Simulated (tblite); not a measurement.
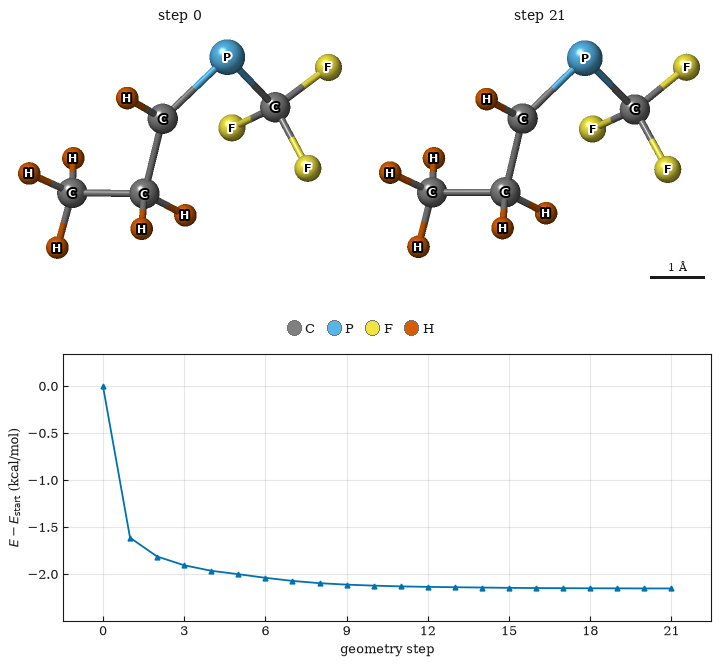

First and last geometry of a relaxation of C₄H₆F₃P, with the history of the run. The picture is a ball-and-stick view, seen from a free direction.

Computed with tblite, GFN2-xTB geometry optimisation, gas phase. 

**Read the history and describe the run.**

It converged. After 21 geometry steps the energy has fallen by 2.15 kcal/mol. An F atom moves most after the best rigid fit: 0.057 Å. Largest moves by element: F 0.057 Å, P 0.050 Å, C 0.042 Å, H 0.042 Å. Some distances before and after: C–P 1.712 → 1.671 Å, C–P 1.875 → 1.912 Å, C–H 1.112 → 1.086 Å, C–C 1.502 → 1.489 Å. Among the angles between lasting bonds that change: P–C–F 112.3° → 109.4°.

Cost: the GFN2-xTB geometry optimisation behind this (14 atoms in its input) took 0.11 s (wall time) on one thread of Intel Xeon Platinum 8559C, with a peak memory of 0.18 GiB. The host was shared with other jobs, which can slow a run.
